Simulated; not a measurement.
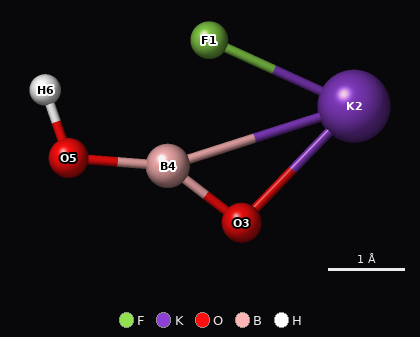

The structure (ball-and-stick view, seen on its broad side; atoms are numbered from 1 in the order of the input). Sticks mark near contacts.

KBHO$_{2}$F: single-point calculation

KBHO$_{2}$F, computed with BHLYP/6-311+G**, RKS.

The geometry comes from this level: GFN2-xTB.

## Input
```yaml
crystal:
  periodic: [false, false, false]
  atoms:
    - {symbol: F, position_ang: [-0.298570, 0.496400, 1.122860]}
    - {symbol: K, position_ang: [-2.225640, 0.661620, 0.268610]}
    - {symbol: O, position_ang: [-0.857270, -0.226250, -1.162350]}
    - {symbol: B, position_ang: [0.146560, -0.202040, -0.439610]}
    - {symbol: O, position_ang: [1.441260, -0.477020, -0.324360]}
    - {symbol: H, position_ang: [1.793650, -0.252710, 0.534850]}
basis:
  gaussian: {orbitals: 6-311+G_st__st_.json}
hamiltonian: {xc: {name: BHLYP}}
```

Command:
```bash
dft run in.yaml --threads 1 --pin off --max-ram 2610MiB --events-out events.jsonl --progress --plain --runs-dir runs
```

## What the program printed
```
Functional definition: BHLYP
  name "BHLYP"
  parameter a = 0.5
  exchange = (1 - a)*b88_x + a*exact_x
  correlation = lyp_c
1396 factors; their error is unknown
mean field evaluation 1: about -23823.4268 eV, gradient 7.6e1 eV
mean field evaluation 2: about -23818.2361 eV, gradient 9.4e1 eV
mean field evaluation 4: about -23832.4625 eV, gradient 4.2e0 eV
mean field evaluation 8: about -23832.4882 eV, gradient 8.8e-2 eV
mean field evaluation 16: about -23832.5008 eV, gradient 4.4e-5 eV
mean field -23832.50077587 eV, -875.8282492641 hartree, gradient 4.4e-5 eV, S^2 0.000000; 0 other end points of the search recorded, 0 dependent functions left out
reference -23832.50097390 eV, -875.8282565415 hartree; 25, 25 occupied and 112, 112 virtual orbitals, 1396 factors
Total energy: -23832.50097390 eV, -875.8282565415 hartree
```

## Key numbers

```csv
quantity,value
outcome,converged
total energy,−875.828257 hartree
basis functions,137
SCF solution under orbital rotations,stable
hardware,"1 thread of Intel Xeon @ 2.50GHz (Skylake/Cascade Lake), 189 GiB of memory available, shared host"
wall time,16 s (CPU time 11 s; the host was busy)
peak memory,0.28 GiB
```
